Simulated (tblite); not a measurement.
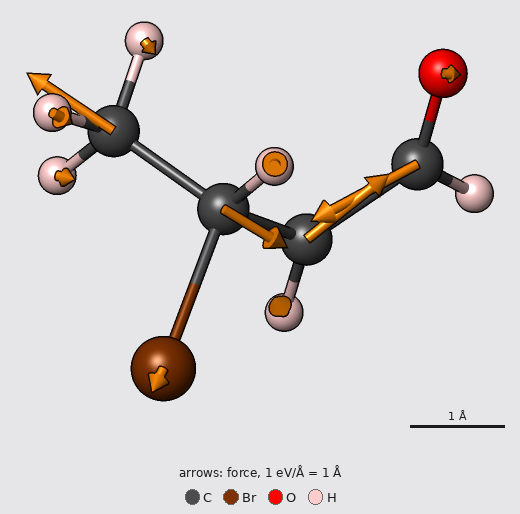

Starting geometry of C4H6BrO (multiplicity 2) with the computed forces as orange arrows. A ball-and-stick model, seen at a tilt.

All numbers below come from GFN2-xTB geometry optimisation, gas phase in tblite 0.8.0. 

What follows when this structure is relaxed?

It isn't relaxed: the largest force vector, on a C atom, is 1.36 eV/Å. The final displacements have little in common with the starting forces (cosine between the two patterns 0.08). The atom that moves furthest after the best rigid fit is the O atom (0.94 Å). Largest moves by element: O 0.94 Å, H 0.73 Å, Br 0.56 Å, C 0.35 Å. Some distances before and after: Br–C 1.969 → 2.070 Å, C–C 1.488 → 1.451 Å, C–C 1.460 → 1.425 Å, C–H 1.095 → 1.088 Å. Bond angles that change, for instance: C–C–C 112.4° → 116.9°, Br–C–C 106.8° → 102.4°, C–C–H 122.2° → 119.1°. Among other motions, groups turn about C–C by about 40°. After 72 geometry steps the energy has fallen by 14.3 kJ/mol. Cost: 0.37 s on 1 thread of Arm Neoverse V1, on a shared host.
